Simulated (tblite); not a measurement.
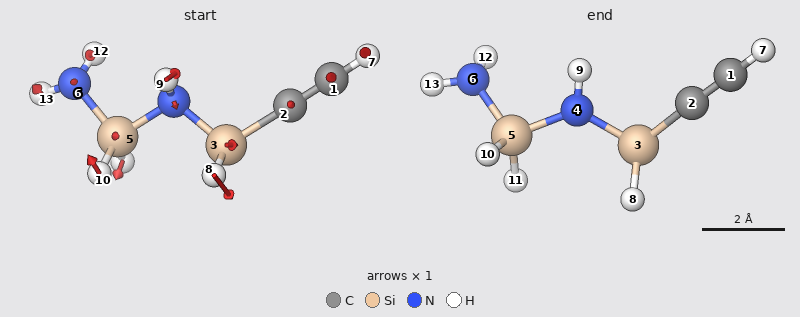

The structure of C2H7N2Si2 (multiplicity 2) before (left) and after (right) a relaxation, at one scale. The red arrows give the displacements, at their true length.

A ball-and-stick model, seen at a tilt.

All numbers below come from tblite 0.8.0, GFN2-xTB geometry optimisation, gas phase. 

Question: Summarise the run.

Answer: H8 moves most after the best rigid fit: 1.24 Å. By element the largest moves are H 1.24 Å, Si 0.45 Å, C 0.36 Å, N 0.23 Å. Among the contacts that change: Si3–Si5 2.754 → 3.119 Å, N4–Si5 1.671 → 1.726 Å, Si5–N6 1.675 → 1.724 Å, Si3–N4 1.696 → 1.731 Å. Bond angles that change, for instance: Si3–N4–Si5 109.7° → 128.9°, Si5–N6–H12 106.8° → 118.0°, N6–Si5–H11 108.3° → 117.3°. The energy falls by 0.741 eV in 125 geometry steps. Cost: 1.2 s on 1 thread of Arm Neoverse N1, on a shared host.
